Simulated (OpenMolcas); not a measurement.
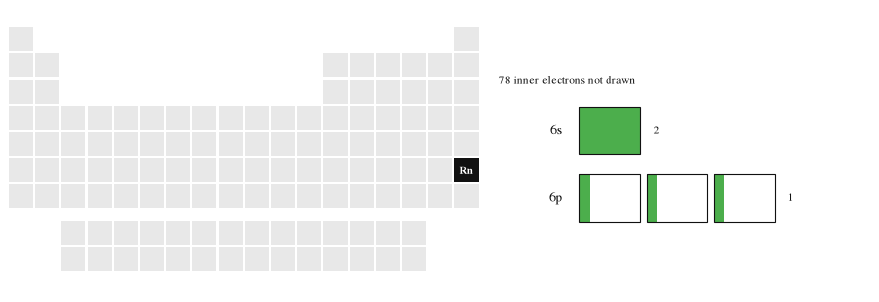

Fig. 1: Left, the place of radon in the periodic table; right, the outer shells of the leading configuration of the lowest level: a box for each of the 2l + 1 orbitals, shaded by the share of the shell that is filled, with the electron count at the right.

# Multiconfigurational calculation, with input and output: Rn⁵⁺

System: Rn⁵⁺.
Method: state-averaged SS-RASPT2, IPEA shift 0, imaginary shift 0.1 hartree, closed shells 5d correlated, active space 3 electrons in the shells 6s 6p 6d; RAS3 6d with at most 2 electrons, basis ANO-RCC-VTZP, DKH2 scalar Hamiltonian, spin-orbit coupling by RASSI with atomic mean-field integrals (OpenMolcas).

## The input
```
&GATEWAY
Coord
1

Rn 0.0 0.0 0.0
Basis=ANO-RCC-VTZP
Group=XYZ
NoMove
AngMom=0.0 0.0 0.0
AMFI
&SEWARD
&RASSCF
FileOrb=start.orb
Symmetry=2
Spin=4
nActEl=3 0 0
Inactive=20 19
Ras2=1 3
CIRoot=1 1 1
SDav=1
CIMx=300
Iter=120 100
PrWF=0.3
OrbListing=Nothing
MaxOrb=0
Atom
>>> COPY $Project.JobIph JOBPRE
&RASSCF
FileOrb=start.orb
Symmetry=2
Spin=4
nActEl=3 0 2
Inactive=20 19
Ras2=1 3
Ras3=5 0
CIRoot=1 1 1
SDav=46
CIMx=300
Iter=120 100
PrWF=0.3
OrbListing=Nothing
MaxOrb=0
Thrs=2.0e-7 1.0e-1 5.0e-4
Atom
>>> COPY $Project.JobIph JOB001
&RASSCF
FileOrb=start.orb
Symmetry=2
Spin=2
nActEl=3 0 2
Inactive=20 19
Ras2=1 3
Ras3=5 0
CIRoot=11 11 1
SDav=116
CIMx=300
Iter=120 100
PrWF=0.3
OrbListing=Nothing
MaxOrb=0
Thrs=2.0e-7 1.0e-1 5.0e-4
Atom
>>> COPY $Project.JobIph JOB002
&RASSCF
FileOrb=start.orb
Symmetry=1
Spin=4
nActEl=3 0 2
Inactive=20 19
Ras2=1 3
Ras3=5 0
CIRoot=3 3 1
SDav=28
CIMx=300
Iter=120 100
PrWF=0.3
OrbListing=Nothing
MaxOrb=0
Thrs=2.0e-7 1.0e-1 5.0e-4
Atom
>>> COPY $Project.JobIph JOB003
&RASSCF
FileOrb=start.orb
Symmetry=1
Spin=2
nActEl=3 0 2
Inactive=20 19
Ras2=1 3
Ras3=5 0
CIRoot=9 9 1
SDav=84
CIMx=300
Iter=120 100
PrWF=0.3
OrbListing=Nothing
MaxOrb=0
Thrs=2.0e-7 1.0e-1 5.0e-4
Atom
>>> COPY $Project.JobIph JOB004
&RASSI
NrOfJobIphs=4 1 11 3 9
1
1 2 3 4 5 6 7 8 9 10 11
1 2 3
1 2 3 4 5 6 7 8 9
IphNames
JOB001
JOB002
JOB003
JOB004
EJob
SpinOrbit
DIPRint=1.0
SOCoupling=1000.0
Subsets=2
MEES
Property=10
'ANGMOM' 1 'ANGMOM' 2 'ANGMOM' 3 'MLTPL  1' 1 'MLTPL  1' 2 'MLTPL  1' 3
'AMFI' 1 'AMFI' 2 'AMFI' 3 'MLTPL  2' 6
SOProperty=3
'ANGMOM' 1 'ANGMOM' 2 'ANGMOM' 3
>>> COPY JOB001 $Project.JobIph
&CASPT2
Multistate=1 1
Frozen=15 19
IPEA=0.0
Imaginary=0.1
MaxIter=60
WThr=0.0 0.3 0.05
PrWF=0.5
NoMix
>>> COPY JOB002 $Project.JobIph
&CASPT2
Multistate=11 1 2 3 4 5 6 7 8 9 10 11
Frozen=15 19
IPEA=0.0
Imaginary=0.1
MaxIter=60
WThr=0.0 0.3 0.05
PrWF=0.5
NoMix
>>> COPY JOB003 $Project.JobIph
&CASPT2
Multistate=3 1 2 3
Frozen=15 19
IPEA=0.0
Imaginary=0.1
MaxIter=60
WThr=0.0 0.3 0.05
PrWF=0.5
NoMix
>>> COPY JOB004 $Project.JobIph
&CASPT2
Multistate=9 1 2 3 4 5 6 7 8 9
Frozen=15 19
IPEA=0.0
Imaginary=0.1
MaxIter=60
WThr=0.0 0.3 0.05
PrWF=0.5
NoMix
```

The file start.orb holds starting orbitals from an earlier step. A driver script formed the levels outside the program, from RASSI's spin-orbit matrix and the CASPT2 energies (for multi-state variants, the effective Hamiltonian), averaged over the components of each term or state. The log and the time are those of the CASPT2 step.

Hardware: 1 CPU thread, shared host.

## Log (extracts)
```
--- CASPT2 ---
Orbital specifications:
      -----------------------

      Symmetry species                           1   2
                                                ag  au
      Frozen orbitals                           15  19
      Inactive orbitals                          5   0
      Active orbitals                            6   3
      Secondary orbitals                        25  20
      Deleted orbitals                           0   0
      Number of basis functions                 51  42
Type of calculation                        SS-CASPT2
      Fock operator                              state-specific
      IPEA shift                                 0.00
      Real shift                                 0.00
      Imaginary shift                            0.10
      The input orbitals will be transformed to quasi-canonical
Reference energy:      -23526.5997332494
      E2 (Non-variational):      -0.4401589800
      Shift correction:          -0.0001514629
      E2 (Variational):          -0.4403104429
      Total energy:          -23527.0400436923
      Residual norm:              0.0000006386
      Reference weight:           0.93387
      Contributions to the CASPT2 correlation energy
      Active & Virtual Only:         -0.0038345812
      One Inactive Excited:          -0.1465091887
      Two Inactive Excited:          -0.2898152102
::    CASPT2 Root  1     Total energy: -23527.04004369
--- CASPT2 ---
Orbital specifications:
      -----------------------

      Symmetry species                           1   2
                                                ag  au
      Frozen orbitals                           15  19
      Inactive orbitals                          5   0
      Active orbitals                            6   3
      Secondary orbitals                        25  20
      Deleted orbitals                           0   0
      Number of basis functions                 51  42
Type of calculation                        MS-CASPT2
      Fock operator                              state-specific
      IPEA shift                                 0.00
      Real shift                                 0.00
      Imaginary shift                            0.10
      The input orbitals will be transformed to quasi-canonical
Reference energy:      -23527.8681862207
      E2 (Non-variational):      -0.4343310109
      Shift correction:          -0.0000988849
      E2 (Variational):          -0.4344298958
      Total energy:          -23528.3026161165
      Residual norm:              0.0000006513
      Reference weight:           0.94280
      Contributions to the CASPT2 correlation energy
      Active & Virtual Only:         -0.0111268271
      One Inactive Excited:          -0.1346958903
      Two Inactive Excited:          -0.2885082936
Reference energy:      -23527.8681862207
      E2 (Non-variational):      -0.4343310109
      Shift correction:          -0.0000988849
      E2 (Variational):          -0.4344298958
      Total energy:          -23528.3026161165
      Residual norm:              0.0000006513
      Reference weight:           0.94280
      Contributions to the CASPT2 correlation energy
      Active & Virtual Only:         -0.0111268271
      One Inactive Excited:          -0.1346958903
      Two Inactive Excited:          -0.2885082936
::    CASPT2 Root  1     Total energy: -23528.30261612
::    CASPT2 Root  2     Total energy: -23528.30261612
::    CASPT2 Root  3     Total energy: -23528.30261612
::    CASPT2 Root  4     Total energy: -23527.05316924
::    CASPT2 Root  5     Total energy: -23527.05316844
::    CASPT2 Root  6     Total energy: -23527.05316877
::    CASPT2 Root  7     Total energy: -23527.05316828
::    CASPT2 Root  8     Total energy: -23527.05316945
::    CASPT2 Root  9     Total energy: -23526.97394350
::    CASPT2 Root 10     Total energy: -23526.97394350
::    CASPT2 Root 11     Total energy: -23526.97394350
::    MS-CASPT2 Root  1     Total energy: -23528.30336615
::    MS-CASPT2 Root  2     Total energy: -23528.30336615
::    MS-CASPT2 Root  3     Total energy: -23528.30336615
::    MS-CASPT2 Root  4     Total energy: -23527.05317630
::    MS-CASPT2 Root  5     Total energy: -23527.05317192
::    MS-CASPT2 Root  6     Total energy: -23527.05316871
::    MS-CASPT2 Root  7     Total energy: -23527.05316678
::    MS-CASPT2 Root  8     Total energy: -23527.05316047
::    MS-CASPT2 Root  9     Total energy: -23526.97319347
::    MS-CASPT2 Root 10     Total energy: -23526.97319347
::    MS-CASPT2 Root 11     Total energy: -23526.97319347
--- CASPT2 ---
Orbital specifications:
      -----------------------

      Symmetry species                           1   2
                                                ag  au
      Frozen orbitals                           15  19
      Inactive orbitals                          5   0
      Active orbitals                            6   3
      Secondary orbitals                        25  20
      Deleted orbitals                           0   0
      Number of basis functions                 51  42
Type of calculation                        MS-CASPT2
      Fock operator                              state-specific
      IPEA shift                                 0.00
      Real shift                                 0.00
      Imaginary shift                            0.10
      The input orbitals will be transformed to quasi-canonical
Reference energy:      -23527.3554420082
      E2 (Non-variational):      -0.3965372166
      Shift correction:          -0.0000881565
      E2 (Variational):          -0.3966253731
      Total energy:          -23527.7520673813
      Residual norm:              0.0000002693
      Reference weight:           0.94881
      Contributions to the CASPT2 correlation energy
      Active & Virtual Only:         -0.0032097352
      One Inactive Excited:          -0.1042557645
      Two Inactive Excited:          -0.2890717169
Reference energy:      -23527.3554420081
      E2 (Non-variational):      -0.3965372166
      Shift correction:          -0.0000881565
      E2 (Variational):          -0.3966253731
      Total energy:          -23527.7520673812
      Residual norm:              0.0000002693
      Reference weight:           0.94881
      Contributions to the CASPT2 correlation energy
      Active & Virtual Only:         -0.0032097352
      One Inactive Excited:          -0.1042557645
      Two Inactive Excited:          -0.2890717169
::    CASPT2 Root  1     Total energy: -23527.75206738
::    CASPT2 Root  2     Total energy: -23527.75206738
::    CASPT2 Root  3     Total energy: -23527.75206738
::    MS-CASPT2 Root  1     Total energy: -23527.75206738
::    MS-CASPT2 Root  2     Total energy: -23527.75206738
::    MS-CASPT2 Root  3     Total energy: -23527.75206738
--- CASPT2 ---
Orbital specifications:
      -----------------------

      Symmetry species                           1   2
                                                ag  au
      Frozen orbitals                           15  19
      Inactive orbitals                          5   0
      Active orbitals                            6   3
      Secondary orbitals                        25  20
      Deleted orbitals                           0   0
      Number of basis functions                 51  42
Type of calculation                        MS-CASPT2
      Fock operator                              state-specific
      IPEA shift                                 0.00
      Real shift                                 0.00
      Imaginary shift                            0.10
      The input orbitals will be transformed to quasi-canonical
Reference energy:      -23527.2530038022
      E2 (Non-variational):      -0.4194770748
      Shift correction:          -0.0001461821
      E2 (Variational):          -0.4196232569
      Total energy:          -23527.6726270591
      Residual norm:              0.0000001002
      Reference weight:           0.94039
      Contributions to the CASPT2 correlation energy
      Active & Virtual Only:         -0.0127223044
      One Inactive Excited:          -0.1180532169
      Two Inactive Excited:          -0.2887015534
Reference energy:      -23527.2530038022
      E2 (Non-variational):      -0.4194774558
      Shift correction:          -0.0001461460
      E2 (Variational):          -0.4196236018
      Total energy:          -23527.6726274040
      Residual norm:              0.0000000994
      Reference weight:           0.94039
      Contributions to the CASPT2 correlation energy
      Active & Virtual Only:         -0.0127217986
      One Inactive Excited:          -0.1180539976
      Two Inactive Excited:          -0.2887016596
::    CASPT2 Root  1     Total energy: -23527.67262706
::    CASPT2 Root  2     Total energy: -23527.67262740
::    CASPT2 Root  3     Total energy: -23527.67262700
::    CASPT2 Root  4     Total energy: -23527.67262696
::    CASPT2 Root  5     Total energy: -23527.67264263
::    CASPT2 Root  6     Total energy: -23527.56792315
::    CASPT2 Root  7     Total energy: -23527.56943415
::    CASPT2 Root  8     Total energy: -23527.56943415
::    CASPT2 Root  9     Total energy: -23527.56943415
::    MS-CASPT2 Root  1     Total energy: -23527.67272321
::    MS-CASPT2 Root  2     Total energy: -23527.67271335
::    MS-CASPT2 Root  3     Total energy: -23527.67263464
::    MS-CASPT2 Root  4     Total energy: -23527.67254948
::    MS-CASPT2 Root  5     Total energy: -23527.67253414
::    MS-CASPT2 Root  6     Total energy: -23527.56943415
::    MS-CASPT2 Root  7     Total energy: -23527.56943415
::    MS-CASPT2 Root  8     Total energy: -23527.56943415
::    MS-CASPT2 Root  9     Total energy: -23527.56791938
```

## Spin-orbit levels, grouped by J and assigned

```csv
Configuration,Level,E (eV),LS purity (%),Landé g
6s² 6p,²P°₁/₂,0,100,0.666
6s² 6p,²P°₃/₂,4.698,100,1.334
6s 6p²,⁴P₁/₂,13.62,79,2.465
6s 6p²,⁴P₃/₂,16.76,96,1.702
6s 6p²,⁴P₅/₂,18.06,58,1.433
6s 6p²,²D₃/₂,19.52,84,0.890
```

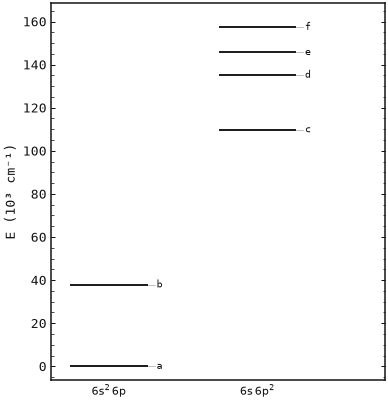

Fig. 2: The lowest computed levels of Rn⁵⁺, 6 of them lettered. a: 6s² 6p ²P°₁/₂ at 0; b: 6s² 6p ²P°₃/₂ at 37,900 cm⁻¹; c: 6s 6p² ⁴P₁/₂ at 110,000 cm⁻¹; d: 6s 6p² ⁴P₃/₂ at 135,000 cm⁻¹; e: 6s 6p² ⁴P₅/₂ at 146,000 cm⁻¹; f: 6s 6p² ²D₃/₂ at 157,000 cm⁻¹.

## Summary

```tsv
quantity	value
outcome	converged
lowest level	6s² 6p ²P°₁/₂
first excited level	6s² 6p ²P°₃/₂, 37,888 cm⁻¹
energy of the lowest spin-free term	−23528.30262 hartree
energy of the lowest spin-orbit level	−23528.41786 hartree
CASPT2 correlation energy	−0.4344 hartree
largest spread among components of a term	3.4 cm⁻¹
lowest reference weight	0.923
wall time	17 s
```

## Notes

The run is of multi-state type; this report uses its single-state energies. Limits: extra active shells serve correlation only, their own levels not computed; spin-orbit splittings of 6p ions too small; only configurations of the active space are included.
